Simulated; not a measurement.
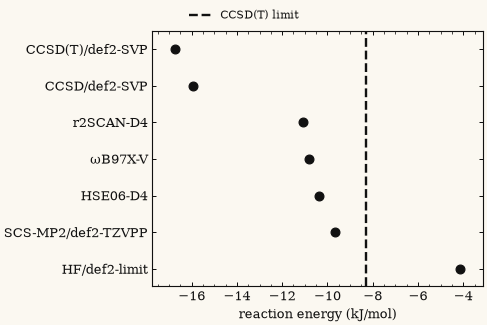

Electronic reaction energy of CH₇B₂FOSi (BBO[SiH](C)F) + CH₄O (CO) → C₂H₇FOSi (CO[SiH](C)F) + B₂H₄O (BBO) (SMILES in brackets) at several levels (functionals in def2-TZVPP unless a basis is named), isolated molecules at PBE0-D4 triple-zeta geometries, minima by their frequencies, no zero-point or thermal terms. The line is frozen-core CCSD(T) at the basis limit (MP2 extrapolated from triple and quadruple zeta, plus CCSD(T) less MP2 in a smaller set). The distance of CCSD(T)/def2-SVP, CCSD/def2-SVP and SCS-MP2/def2-TZVPP to the limit includes basis error.

What range do the values span, the line included?

From −16.7 kJ/mol (CCSD(T)/def2-SVP) to −4.1 kJ/mol (HF/def2-limit).

Give the values.

```csv
level,kJ/mol,less CCSD(T) limit
CCSD(T)/def2-SVP,−16.7,−8.5
CCSD/def2-SVP,−15.9,−7.7
r2SCAN-D4,−11.1,−2.8
ωB97X-V,−10.8,−2.5
HSE06-D4,−10.4,−2.1
SCS-MP2/def2-TZVPP,−9.7,−1.4
HF/def2-limit,−4.1,4.2
CCSD(T) limit,−8.3,0.0
```

Known limits of this run: one conformer of each flexible molecule.
